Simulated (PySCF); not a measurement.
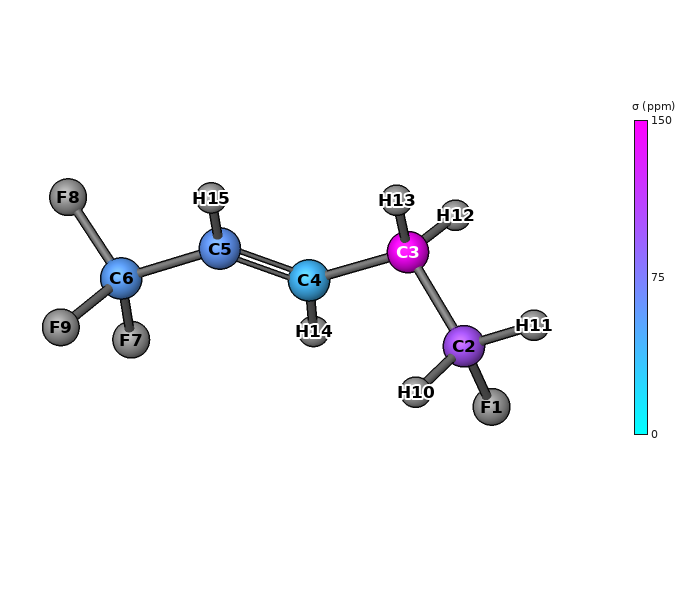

Atoms are coloured by their isotropic NMR shieldings (C only, the others grey). Geometry: an end point of a reaction path computed with GFN2-xTB. Properties computed with GIAO PBE0/pcSseg-1 NMR shielding, non-relativistic, gas phase (PySCF 2.14.0).

Question: Which C atom is the most shielded (lowest chemical shift)?

Answer: C3 (147.2 ppm).

Question: Which C atom is the least shielded (highest chemical shift)?

Answer: C4 (39.9 ppm).

Question: How wide is the range of C shifts?

Answer: 107.3 ppm.

Give the isotropic NMR shieldings of the C atoms atom by atom.

```json
{"atom": "C2", "σ (ppm)": "100.3"}
{"atom": "C3", "σ (ppm)": "147.2"}
{"atom": "C4", "σ (ppm)": "39.9"}
{"atom": "C5", "σ (ppm)": "59.0"}
{"atom": "C6", "σ (ppm)": "55.0"}
```

Timing: the PBE0/pcSseg-1 NMR shielding run behind this (15 atoms in its input) took 26 s of wall time on one thread of Intel Xeon Platinum 8488C, with a peak memory of 0.83 GiB. The host was shared, so the time is rough.
